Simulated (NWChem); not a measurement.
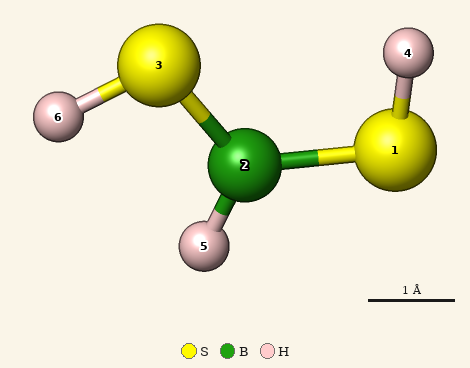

The input geometry (ball-and-stick view, seen at a tilt; atoms are numbered from 1 in the order of the input).

Single-point calculation of BH$_{3}$S$_{2}$

The run: single-point calculation of BH$_{3}$S$_{2}$, SMILES SBS. Method and program: revPBE/STO-3G, RKS, dispersion D3(BJ) (NWChem 7.3.0).

The input:
```
start geom
title "BH3S2"
memory 2200 mb
charge 0

geometry noautosym nocenter noautoz
S    -0.826920   -0.594530   -1.508820
B     0.084380   -0.442930    0.016580
S     0.326080    1.125470    0.837480
H    -1.152620    0.698770   -1.686920
H     0.528480   -1.451530    0.465180
H     1.040580    0.664770    1.876480
end

basis spherical bse
* library STO-3G
end

dft
xc revpbe cpbe96
disp vdw 4
grid fine
convergence energy 1e-08
iterations 100
mulliken
print low
end

task dft
```

Launched with:
```bash
nwchem geom.nw > geom.out
```

Output:
```
Northwest Computational Chemistry Package (NWChem) 7.3.0
             --------------------------------------------------------

           Job information
           ---------------

    nwchem branch   = 7.3.0
    use scalapack   = T
    input           = geom.nw
    prefix          = geom.
    data base       = ./geom.db
    status          = startup
    nproc           =        1

           Memory information
           ------------------

    heap     =     72089596 doubles =      550.0 Mbytes
    stack    =     72089601 doubles =      550.0 Mbytes
    global   =    144179200 doubles =     1100.0 Mbytes (distinct from heap & stack)
    total    =    288358397 doubles =     2200.0 Mbytes
    verify   = yes
    hardfail = no

           Directory information
           ---------------------

  0 permanent = .
  0 scratch   = .

                                NWChem Input Module
                                -------------------

                                       BH3S2
                                       -----

 Scaling coordinates for geometry "geometry" by  1.889725989
 (inverse scale =  0.529177249)

                             Geometry "geometry" -> ""
                             -------------------------

 Output coordinates in angstroms (scale by  1.889725989 to convert to a.u.)

  No.       Tag          Charge          X              Y              Z
 ---- ---------------- ---------- -------------- -------------- --------------
    1 S                   16.0000    -0.82692000    -0.59453000    -1.50882000
    2 B                    5.0000     0.08438000    -0.44293000     0.01658000
    3 S                   16.0000     0.32608000     1.12547000     0.83748000
    4 H                    1.0000    -1.15262000     0.69877000    -1.68692000
    5 H                    1.0000     0.52848000    -1.45153000     0.46518000
    6 H                    1.0000     1.04058000     0.66477000     1.87648000

      Atomic Mass
      -----------

      S                 31.972070
      B                 11.009310
      H                  1.007825

 Effective nuclear repulsion energy (a.u.)     119.7687239426

            Nuclear Dipole moment (a.u.)
            ----------------------------
        X                 Y               Z
 ---------------- ---------------- ----------------
   -13.5589729407    11.7019392117   -18.9044408446

            XYZ format geometry
            -------------------
     6
 geometry
 S                    -0.82692000    -0.59453000    -1.50882000
 B                     0.08438000    -0.44293000     0.01658000
 S                     0.32608000     1.12547000     0.83748000
 H                    -1.15262000     0.69877000    -1.68692000
 H                     0.52848000    -1.45153000     0.46518000
 H                     1.04058000     0.66477000     1.87648000

 ==============================================================================
                                internuclear distances
 ------------------------------------------------------------------------------
       center one      |      center two      | atomic units |  angstroms
 ------------------------------------------------------------------------------
    2 B                |   1 S                |     3.37002  |     1.78334
    3 S                |   2 B                |     3.37631  |     1.78667
    4 H                |   1 S                |     2.54266  |     1.34552
    5 H                |   2 B                |     2.24849  |     1.18985
    6 H                |   3 S                |     2.53694  |     1.34249
 ------------------------------------------------------------------------------
                         number of included internuclear distances:          5
 ==============================================================================

 ==============================================================================
                                 internuclear angles
 ------------------------------------------------------------------------------
        center 1       |       center 2       |       center 3       |  degrees
 ------------------------------------------------------------------------------
    2 B                |   1 S                |   4 H                |    98.93
    1 S                |   2 B                |   3 S                |   122.46
    1 S                |   2 B                |   5 H                |   116.18
    3 S                |   2 B                |   5 H                |   121.36
    2 B                |   3 S                |   6 H                |    97.26
 ------------------------------------------------------------------------------
                            number of included internuclear angles:          5
 ==============================================================================

 Summary of "ao basis" -> "" (spherical)
 ------------------------------------------------------------------------------
       Tag                 Description            Shells   Functions and Types
 ---------------- ------------------------------  ------  ---------------------
 *                           STO-3G                   on all atoms

  pbe96 is a nonlocal functional; adding pw91lda local functional.

                                 NWChem DFT Module
                                 -----------------

                                       BH3S2

                      Basis "ao basis" -> "ao basis" (spherical)
                      -----
  [basis functions not shown]

 Summary of "ao basis" -> "ao basis" (spherical)
 ------------------------------------------------------------------------------
       Tag                 Description            Shells   Functions and Types
 ---------------- ------------------------------  ------  ---------------------
 S                           STO-3G                  5        9   3s2p
 B                           STO-3G                  3        5   2s1p
 H                           STO-3G                  1        1   1s

  Caching 1-el integrals
   Time after variat. SCF:      0.1

     ---------------------------------------------
      Total Density - Mulliken Population Analysis
     ---------------------------------------------

    Atom       Charge   Shell Charges
 -----------   ------   -------------------------------------------------------
    1 S   16    16.24   2.00  2.00  5.97  1.83  4.45
    2 B    5     4.64   1.99  1.12  1.53
    3 S   16    16.23   2.00  2.00  5.97  1.83  4.44
    4 H    1     0.88   0.88
    5 H    1     1.12   1.12
    6 H    1     0.88   0.88
   Time prior to 1st pass:      0.1

           Memory utilization after 1st SCF pass:
           Heap Space remaining (MW):       36.84            36837676
          Stack Space remaining (MW):       72.09            72089284

   convergence    iter        energy       DeltaE   RMS-Dens  Diis-err    time
 ---------------- ----- ----------------- --------- --------- ---------  ------
 d= 0,ls=0.0,diis     1   -813.7423005884 -9.34D+02  7.48D-02  4.13D-01     0.6
 d= 0,ls=0.0,diis     2   -813.5773899824  1.65D-01  5.16D-02  1.31D+00     1.0
 d= 0,ls=0.0,diis     3   -813.8184758050 -2.41D-01  9.54D-03  1.69D-02     1.2
 d= 0,ls=0.0,diis     4   -813.8219356458 -3.46D-03  3.04D-03  1.91D-03     1.4
 d= 0,ls=0.0,diis     5   -813.8224144488 -4.79D-04  7.24D-04  1.15D-04     1.6
  Resetting Diis
 d= 0,ls=0.0,diis     6   -813.8224415302 -2.71D-05  1.38D-04  4.70D-06     2.0
 d= 0,ls=0.0,diis     7   -813.8224427002 -1.17D-06  3.52D-05  1.01D-07     2.3
 d= 0,ls=0.0,diis     8   -813.8224426934  6.79D-09  2.12D-05  1.42D-07     2.6
 d= 0,ls=0.0,diis     9   -813.8224427204 -2.70D-08  5.34D-06  1.18D-08     2.9
 d= 0,ls=0.0,diis    10   -813.8224427229 -2.53D-09  6.76D-07  4.95D-11     3.2

         Total DFT energy =     -813.822442722915
      One electron energy =    -1367.036146982346
           Coulomb energy =      490.090791517519
    Exchange-Corr. energy =      -56.633841731231
 Nuclear repulsion energy =      119.768723942641

    Dispersion correction =       -0.011969469498

 Numeric. integr. density =       40.000000525921

     Total iterative time =      3.1s

     ---------------------------------------------
      Total Density - Mulliken Population Analysis
     ---------------------------------------------

    Atom       Charge   Shell Charges
 -----------   ------   -------------------------------------------------------
    1 S   16    15.91   2.00  2.00  5.95  1.88  4.08
    2 B    5     5.13   1.99  1.01  2.13
    3 S   16    15.92   2.00  2.00  5.95  1.87  4.10
    4 H    1     1.00   1.00
    5 H    1     1.05   1.05
    6 H    1     0.99   0.99

     -------------------------------------------
      Total Density - Lowdin Population Analysis
     -------------------------------------------

    Atom       Charge   Shell Charges
 -----------   ------   -------------------------------------------------------
    1 S   16    15.80   2.00  2.00  5.92  1.76  4.12
    2 B    5     5.27   1.98  1.00  2.29
    3 S   16    15.82   2.00  2.00  5.93  1.76  4.14
    4 H    1     1.03   1.03
    5 H    1     1.05   1.05
    6 H    1     1.02   1.02

 Task  times  cpu:        3.1s     wall:        3.1s
 Total times  cpu:        3.2s     wall:        3.2s
```

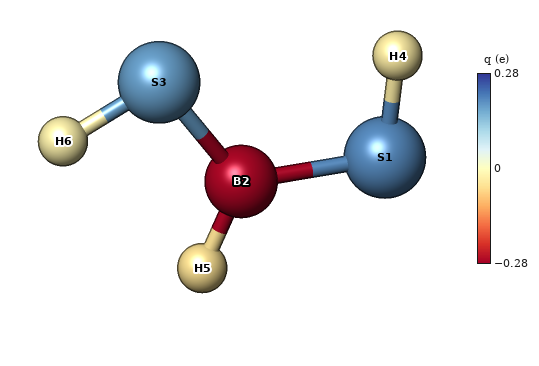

Löwdin charges, as the colour of each atom (ball-and-stick view, seen at a tilt; atoms are numbered from 1 in the order of the input). By element: S +0.18 to +0.20, B −0.27 and H −0.05 to −0.02 e.

Results in brief:

```tsv
quantity	value
outcome	converged
total energy	−813.822443 hartree
dispersion energy	−0.011969 hartree
hardware	1 thread of Intel Xeon (Sapphire Rapids), 16 GiB of memory available, shared host
wall time	3.9 s
peak memory	0.12 GiB
```
